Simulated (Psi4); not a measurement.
**Energy and gradient calculation, with input and output: CH$_{4}$Be**

CH$_{4}$Be, computed with HF/def2-SVP, RHF (Psi4 1.11).

The geometry comes from this level: GFN2-xTB.

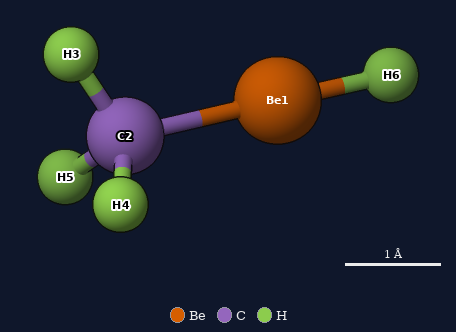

Fig. 1: The input geometry (ball-and-stick view, seen at a tilt; atoms are numbered from 1 in the order of the input). Sticks mark near contacts. Bond lengths as drawn: Be–C 1.73 Å, Be–H 1.28 Å and C–H 1.09 Å.

The input (calc.py):
```python
import psi4

psi4.set_memory('1600 MB')
psi4.set_num_threads(1)
psi4.core.set_output_file('ch4be.out', False)

with open('ch4be.xyz') as f:
    atoms = ''.join(f.readlines()[2:])
mol = psi4.geometry('0 1\n' + atoms + 'symmetry c1\nno_reorient\nno_com')

psi4.set_options(dict(basis='def2-SVP', puream=True, e_convergence=1e-09, d_convergence=1e-08, scf_type='pk'))

E, wfn = psi4.gradient("scf", return_wfn=True)
psi4.oeprop(wfn, "WIBERG_LOWDIN_INDICES", "QUADRUPOLE", "MAYER_INDICES")
print('gradient / Eh bohr^-1')
print(E.np.round(6))
print(f'energy = {wfn.energy():.10f} Eh')
for k, v in sorted(psi4.core.scalar_variables().items()):
    print(f'{k:45s} {v:18.10f}')
```

File ch4be.xyz:
```
6
CH4Be
Be    -0.008130     0.005930    -1.161750
C      0.001650     0.000210     0.563950
H     -0.430450     0.891450     1.022720
H      0.998090    -0.072360     1.005040
H     -0.550560    -0.828180     1.012550
H     -0.010600     0.002940    -2.442520
```

Run on 1 thread of AMD EPYC (Zen 5), 16 GiB of memory available, shared host.

Launched with:
```bash
python calc.py
```

Log:
```
gradient() will perform analytic gradient computation.

   => Loading Basis Set <=

    Name: DEF2-SVP
    Role: ORBITAL
    Keyword: BASIS

         ---------------------------------------------------------
                                   SCF
                              RHF Reference
                        1 Threads,   1525 MiB Core
         ---------------------------------------------------------

  ==> Geometry <==

    Molecular point group: c1
    Full point group: C1

    Geometry (in Angstrom), charge = 0, multiplicity = 1:

       Center              X                  Y                   Z               Mass
    ------------   -----------------  -----------------  -----------------  -----------------
         BE          -0.008130000000     0.005930000000    -1.161750000000     9.012183065000
         C            0.001650000000     0.000210000000     0.563950000000    12.000000000000
         H           -0.430450000000     0.891450000000     1.022720000000     1.007825032230
         H            0.998090000000    -0.072360000000     1.005040000000     1.007825032230
         H           -0.550560000000    -0.828180000000     1.012550000000     1.007825032230
         H           -0.010600000000     0.002940000000    -2.442520000000     1.007825032230

  Running in c1 symmetry.

  Rotational constants: A =      5.63082  B =      0.63386  C =      0.63383 [cm^-1]
  Rotational constants: A = 168807.75367  B =  19002.75596  C =  19001.81482 [MHz]
  Nuclear repulsion =   22.808945068163926

  Charge       = 0
  Multiplicity = 1
  Electrons    = 14
  Nalpha       = 7
  Nbeta        = 7

  ==> Algorithm <==

  SCF Algorithm Type is PK.
  DIIS enabled.
  MOM disabled.
  Fractional occupation disabled.
  Guess Type is SAD.
  Energy threshold   = 1.00e-09
  Density threshold  = 1.00e-08
  Integral threshold = 1.00e-12

  ==> Primary Basis <==

  Basis Set: DEF2-SVP
    Blend: DEF2-SVP
    Number of shells: 23
    Number of basis functions: 43
    Number of Cartesian functions: 44
    Spherical Harmonics?: true
    Max angular momentum: 2

  ==> Integral Setup <==

  Using in-core PK algorithm.
   Calculation information:
      Number of atoms:                   6
      Number of AO shells:              23
      Number of primitives:             43
      Number of atomic orbitals:        44
      Number of basis functions:        43

      Integral cutoff                 1.00e-12
      Number of threads:                 1

  Performing in-core PK
  Using 895862 doubles for integral storage.
  We computed 38188 shell quartets total.
  Whereas there are 38226 unique shell quartets.

  ==> DiskJK: Disk-Based J/K Matrices <==

    J tasked:                  Yes
    K tasked:                  Yes
    wK tasked:                  No
    Memory [MiB]:             1144
    Schwarz Cutoff:          1E-12

  Minimum eigenvalue in the overlap matrix is 1.2344138802E-02.
  Reciprocal condition number of the overlap matrix is 2.2670160682E-03.
    Using symmetric orthogonalization.

  ==> Pre-Iterations <==

  SCF Guess: Superposition of Atomic Densities via on-the-fly atomic UHF (no occupation information).

   -------------------------
    Irrep   Nso     Nmo
   -------------------------
     A         43      43
   -------------------------
    Total      43      43
   -------------------------

  ==> Iterations <==

                        Total Energy        Delta E     RMS |[F,P]|

   @RHF iter SAD:   -53.96267614544894   -5.39627e+01   0.00000e+00
   @RHF iter   1:   -54.69089593373546   -7.28220e-01   8.65566e-03 DIIS/ADIIS
   @RHF iter   2:   -54.75824648714045   -6.73506e-02   3.79388e-03 DIIS/ADIIS
   @RHF iter   3:   -54.77257390784408   -1.43274e-02   5.18544e-04 DIIS/ADIIS
   @RHF iter   4:   -54.77323069458652   -6.56787e-04   8.25003e-05 DIIS
   @RHF iter   5:   -54.77324883860952   -1.81440e-05   1.62640e-05 DIIS
   @RHF iter   6:   -54.77324963357036   -7.94961e-07   2.64083e-06 DIIS
   @RHF iter   7:   -54.77324965486652   -2.12962e-08   4.69955e-07 DIIS
   @RHF iter   8:   -54.77324965552462   -6.58105e-10   7.30876e-08 DIIS
   @RHF iter   9:   -54.77324965554150   -1.68754e-11   1.12306e-08 DIIS
   @RHF iter  10:   -54.77324965554188   -3.83693e-13   1.22825e-09 DIIS
  Energy and wave function converged.

  ==> Post-Iterations <==

    Orbital Energies [Eh]
    ---------------------

    Doubly Occupied:

       1A    -11.185911     2A     -4.666156     3A     -0.901514
       4A     -0.524266     5A     -0.524003     6A     -0.476552
       7A     -0.434036

    Virtual:

       8A      0.088721     9A      0.088791    10A      0.111416
      11A      0.181432    12A      0.259516    13A      0.259565
      14A      0.279678    15A      0.369386    16A      0.396638
      17A      0.396804    18A      0.606293    19A      0.671669
      20A      0.672297    21A      0.796246    22A      0.909336
      23A      0.945821    24A      0.946158    25A      1.059089
      26A      1.140473    27A      1.422214    28A      1.422710
      29A      1.768546    30A      1.768602    31A      1.853388
      32A      1.947684    33A      2.045253    34A      2.045512
      35A      2.241239    36A      2.241983    37A      2.356198
      38A      2.656972    39A      2.752227    40A      2.752357
      41A      3.022734    42A      3.318332    43A      3.318603

    Final Occupation by Irrep:
              A
    DOCC [     7 ]
    NA   [     7 ]
    NB   [     7 ]

  @RHF Final Energy:   -54.77324965554188

   => Energetics <=

    Nuclear Repulsion Energy =             22.8089450681639256
    One-Electron Energy =                -117.7395129832577680
    Two-Electron Energy =                  40.1573182595519640
    Total Energy =                        -54.7732496555418820

Computation Completed

Properties will be evaluated at   0.000000,   0.000000,   0.000000 [a0]

Properties computed using the SCF density matrix

 Multipole Moments:

 ------------------------------------------------------------------------------------
     Multipole            Electronic (a.u.)      Nuclear  (a.u.)        Total (a.u.)
 ------------------------------------------------------------------------------------

 L = 1.  Multiply by 2.5417464519 to convert [e a0] to [Debye]
 Dipole X            :          0.0289415           -0.0305002           -0.0015587
 Dipole Y            :         -0.0322656            0.0355835            0.0033180
 Dipole Z            :          1.3858474           -1.2576316            0.1282158
 Magnitude           :                                                    0.1282682

 ------------------------------------------------------------------------------------

	total time  =          1 seconds =       0.02 minutes

         ------------------------------------------------------------
                                   SCF GRAD
         ------------------------------------------------------------

  ==> Geometry <==

    Molecular point group: c1
    Full point group: C1

    Geometry (in Angstrom), charge = 0, multiplicity = 1:

       Center              X                  Y                   Z               Mass
    ------------   -----------------  -----------------  -----------------  -----------------
         BE          -0.008130000000     0.005930000000    -1.161750000000     9.012183065000
         C            0.001650000000     0.000210000000     0.563950000000    12.000000000000
         H           -0.430450000000     0.891450000000     1.022720000000     1.007825032230
         H            0.998090000000    -0.072360000000     1.005040000000     1.007825032230
         H           -0.550560000000    -0.828180000000     1.012550000000     1.007825032230
         H           -0.010600000000     0.002940000000    -2.442520000000     1.007825032230

  Nuclear repulsion =   22.808945068163926

  ==> Basis Set <==

  Basis Set: DEF2-SVP
    Blend: DEF2-SVP
    Number of shells: 23
    Number of basis functions: 43
    Number of Cartesian functions: 44
    Spherical Harmonics?: true
    Max angular momentum: 2

  ==> DirectJKGrad: Integral-Direct SCF Gradients <==

    Gradient:                    1
    J tasked:                  Yes
    K tasked:                  Yes
    wK tasked:                  No
    Integrals threads:           1
    Schwarz Cutoff:          1E-12

  -Total Gradient:
     Atom            X                  Y                   Z
    ------   -----------------  -----------------  -----------------
       1       -0.000183813861     0.000143788790    -0.028222816020
       2       -0.000255944609     0.000234667565    -0.000045359334
       3        0.002794978901    -0.005587247956     0.003011626713
       4       -0.005911562537     0.000371827334     0.003154629508
       5        0.003439925872     0.004915973584     0.003078498011
       6        0.000116416234    -0.000079009317     0.019023421122

	total time  =          0 seconds =       0.00 minutes

Properties will be evaluated at   0.000000,   0.000000,   0.000000 [a0]
OEProp: No title given, name of density matrix used for the following properties is 'SCF density'

 Multipole Moments:

 ------------------------------------------------------------------------------------
     Multipole            Electronic (a.u.)      Nuclear  (a.u.)        Total (a.u.)
 ------------------------------------------------------------------------------------

 L = 1.  Multiply by 2.5417464519 to convert [e a0] to [Debye]
 Dipole X            :          0.0289415           -0.0305002           -0.0015587
 Dipole Y            :         -0.0322656            0.0355835            0.0033180
 Dipole Z            :          1.3858474           -1.2576316            0.1282158
 Magnitude           :                                                    0.1282682

 L = 2.  Multiply by 1.3450342976 to convert [e a0^2] to [Debye ang]
 Quadrupole XX       :        -15.0955438            5.3029607           -9.7925830
 Quadrupole XY       :          0.0001790           -0.0007342           -0.0005552
 Quadrupole XZ       :         -0.2779339            0.2666691           -0.0112648
 Quadrupole YY       :        -15.0961065            5.3064265           -9.7896800
 Quadrupole YZ       :          0.1147968           -0.1200655           -0.0052686
 Quadrupole ZZ       :        -72.4564568           58.4015975          -14.0548594
 Traceless XX        :         19.1204919          -17.7007008            1.4197911
 Traceless YY        :         19.1199292          -17.6972351            1.4226941
 Traceless ZZ        :        -38.2404211           35.3979359           -2.8424852

 ------------------------------------------------------------------------------------

  Mayer Bond Indices:

  Irrep: 1 Size: 6 x 6

                 1                   2                   3                   4                   5

    1     0.00000000000000     0.94008216576935     0.00561029054416     0.00564796978661     0.00561906945123
    2     0.94008216576935     0.00000000000000     0.98013269712894     0.97992144220238     0.97997742435183
    3     0.00561029054416     0.98013269712894     0.00000000000000    -0.00106633581179    -0.00105209108291
    4     0.00564796978661     0.97992144220238    -0.00106633581179     0.00000000000000    -0.00106472065718
    5     0.00561906945123     0.97997742435183    -0.00105209108291    -0.00106472065718     0.00000000000000
    6     0.95030136641145     0.04484097170738     0.00261200977333     0.00261731783945     0.00261698835831

                 6

    1     0.95030136641145
    2     0.04484097170738
    3     0.00261200977333
    4     0.00261731783945
    5     0.00261698835831
    6     0.00000000000000

  Atomic Valences:

 #  #
 Irrep: 1
      1:    1.907260861962796
      2:    3.924954701159883
      3:    0.986236570551730
      4:    0.986055673359477
      5:    0.986096670421280
      6:    1.002988654089932

  Wiberg Bond Indices using Orthogonal Lowdin Orbitals:

  Irrep: 1 Size: 6 x 6

                 1                   2                   3                   4                   5

    1     0.00000000000000     0.96631842364272     0.05803643483675     0.05847320378925     0.05838621713274
    2     0.96631842364272     0.00000000000000     0.96829144335168     0.96783209632050     0.96794326534325
    3     0.05803643483675     0.96829144335168     0.00000000000000     0.03408804761377     0.03406342708527
    4     0.05847320378925     0.96783209632050     0.03408804761377     0.00000000000000     0.03406505718761
    5     0.05838621713274     0.96794326534325     0.03406342708527     0.03406505718761     0.00000000000000
    6     0.96573484388217     0.02719703033744     0.00188531919902     0.00185789747629     0.00186202218700

                 6

    1     0.96573484388217
    2     0.02719703033744
    3     0.00188531919902
    4     0.00185789747629
    5     0.00186202218700
    6     0.00000000000000

  Atomic Valences:

 #  #
 Irrep: 1
      1:    2.106949123283631
      2:    3.897582258995574
      3:    1.096364672086485
      4:    1.096316302387415
      5:    1.096319988935860
      6:    0.998537113081911
```

Standard output:
```
gradient / Eh bohr^-1
[[-1.8400e-04  1.4400e-04 -2.8223e-02]
 [-2.5600e-04  2.3500e-04 -4.5000e-05]
 [ 2.7950e-03 -5.5870e-03  3.0120e-03]
 [-5.9120e-03  3.7200e-04  3.1550e-03]
 [ 3.4400e-03  4.9160e-03  3.0780e-03]
 [ 1.1600e-04 -7.9000e-05  1.9023e-02]]
energy = -54.7732496555 Eh
CURRENT ENERGY                                    -54.7732496555
CURRENT REFERENCE ENERGY                          -54.7732496555
DD SOLVATION ENERGY                                 0.0000000000
HF KINETIC ENERGY                                  54.4969415005
HF POTENTIAL ENERGY                              -109.2701911560
HF TOTAL ENERGY                                   -54.7732496555
HF VIRIAL RATIO                                     2.0050701589
NUCLEAR REPULSION ENERGY                           22.8089450682
ONE-ELECTRON ENERGY                              -117.7395129833
PCM POLARIZATION ENERGY                             0.0000000000
PE ENERGY                                           0.0000000000
SCF ITERATION ENERGY                              -54.7732496555
SCF ITERATIONS                                     10.0000000000
SCF TOTAL ENERGY                                  -54.7732496555
TWO-ELECTRON ENERGY                                40.1573182596
```

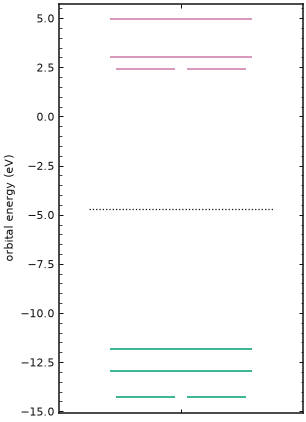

Fig. 2: Orbital energies near the frontier; the dotted line parts filled from empty levels, and levels within 0.02 eV of each other stand side by side. Highest filled −11.81 eV, lowest empty 2.41 eV, 14.22 eV apart.

Summary:

```tsv
quantity	value
outcome	converged
total energy	−54.773250 hartree
basis functions	43
largest force	1.451 eV/Å
HOMO	−11.81 eV
LUMO	2.41 eV
dipole moment	0.33 D
wall time	1.1 s
peak memory	0.19 GiB
```
